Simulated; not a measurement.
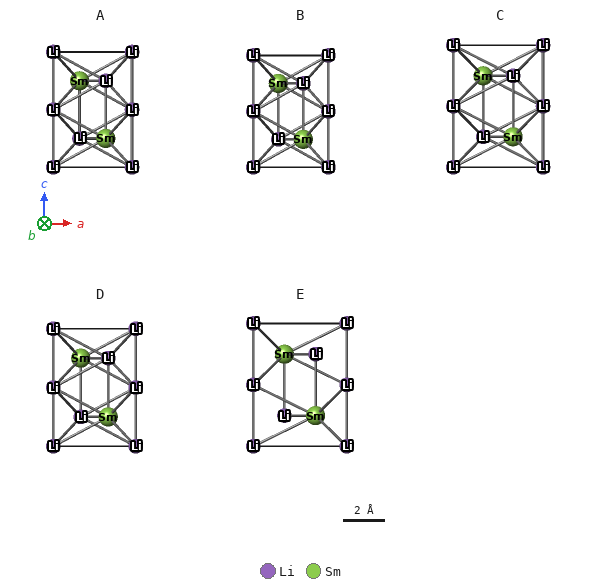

5 geometries from one relaxation of a crystal of Li2Sm (a generated structure, set up in P6_3/mmc) (coarse preliminary run), in shuffled order. A ball-and-stick model of the cell of the calculation, seen along the b axis.

Theory: DFT PBE, scalar-relativistic, plane waves, PAW; 4f electrons in the core of a trivalent norm-conserving potential. Set-up: plane-wave cutoff 690 eV; k-point mesh 6 × 6 × 4; occupations gaussian; smearing width 0.1 eV; no spin polarisation; cell and atoms relaxed; force threshold 0.04 eV/Å; at most 70 steps.

**Order the frames from highest to lowest energy.**

B, A, D, C, E. They are steps 0, 1, 2, 4, 9, at +659 meV per atom, +396 meV per atom, +213 meV per atom, +37.1 meV per atom relative to the last. No atom moves by more than 0.005 Å relative to the cell. The drawn cell changes as follows: a = b 4.311 → 5.363 Å (+24.4 %), c 5.560 → 6.105 Å (+9.8 %); the volume changes by +70.0 %. Among the contacts that change: Li–Sm 2.489 → 3.096 Å, Li–Li 2.851 → 3.452 Å, Li–Sm 2.851 → 3.452 Å, Li–Li 2.780 → 3.053 Å. The space group stays P6_3/mmc (No. 194). After 7 accepted moves (9 points after the start) the energy has fallen by 659 meV per atom. All forces vanish by symmetry, so only the cell relaxes. Pressure: 24.44 GPa at the start and 0.02 GPa at the end. The SCF was repeated twice at an unchanged geometry on a basis and grid sized afresh for the cell, which shifted the energy by 25.4 meV per atom at most. The run took 60 s on 1 thread of Arm Neoverse V1, with other jobs on the host, peak memory 0.48 GiB.
